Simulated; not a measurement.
```xyz
22

C     1.9226    0.0733    0.8287
C     2.2373    0.1060   -0.6859
C     0.9019    0.6214   -1.1855
C    -2.7068   -0.4868   -0.8067
F     2.3519   -1.0735    1.4610
F     2.4465    1.1350    1.4968
F     2.4761   -1.1727   -1.1246
F     3.3237    0.8644   -1.0133
F    -0.5585    0.1360    2.4767
F    -2.2338   -0.8224   -2.0461
F    -2.6237   -1.7412   -0.0784
F    -4.0292   -0.2659   -0.9251
O    -0.0594   -1.8788    0.2319
O    -0.3929    2.2268    0.9152
O    -2.0574    0.4584   -0.2199
Ru   -0.1077    0.1410    0.5763
H    -0.9985   -2.2134    0.2268
H     0.5389   -2.4062    0.8002
H    -1.3163    2.3019    0.5699
H    -0.4990    2.1926    1.8959
H     0.4824    0.0860   -2.0602
H     0.9019    1.7182   -1.3339
```

Geometry: PBE-D3(BJ)/def2-SVP; core potentials replace the inner electrons of Ru.

These are results of isolated molecule in a Gaussian basis; Kohn-Sham density functional theory, functional PBE0, not measurements.

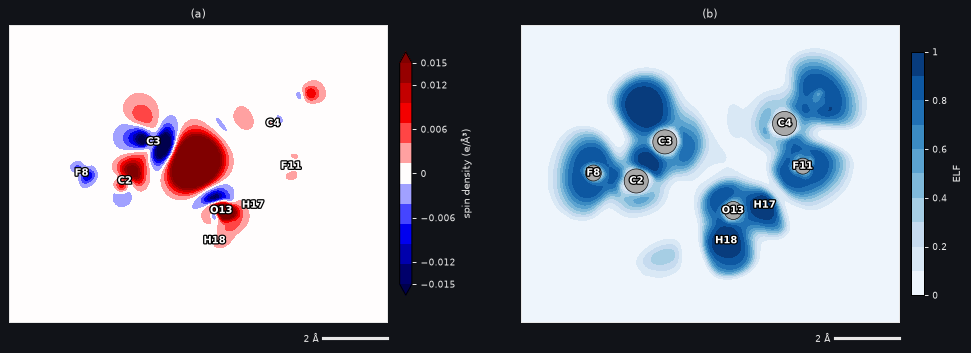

C4H6F8O3Ru (triplet). (a) spin density; (b) electron localisation function on the plane of atoms C3, C2 and F8. Grey discs cover the atomic cores in the ELF map.

Read the bonding off the picture.

- The plane passes through C, F, O and H nuclei.
- C–F (1.36 Å): the ELF peaks at about 0.85 between the atoms; a shared but strongly polarised pair.
- C–C (1.52 Å): the ELF peaks at about 0.95 between the atoms; a shared electron pair.
- O–H (0.98 Å): the ELF climbs to about 1 towards the hydrogen, as it does in any bond to H (a covalent bond by its length).
- The ELF also peaks beside F8, F11 and F12, away from the bonds: non-bonding electrons, paired or unpaired.
- The unpaired spin (2 electrons) lies mostly on Ru16 (about 1.6), F9 (about 0.2) and O15 (about 0.1), in electrons by Hirshfeld's partition.

The run behind this (22 atoms in its input) took 12 s of wall time on 8 threads of Intel Xeon 6975P-C (Granite Rapids). Launch command: `dft run input.yaml --threads 8 --pin off --max-ram 13920MiB --events-out events.jsonl --progress --plain --runs-dir runs`. The host was shared, so the time is rough. The program was a development build.
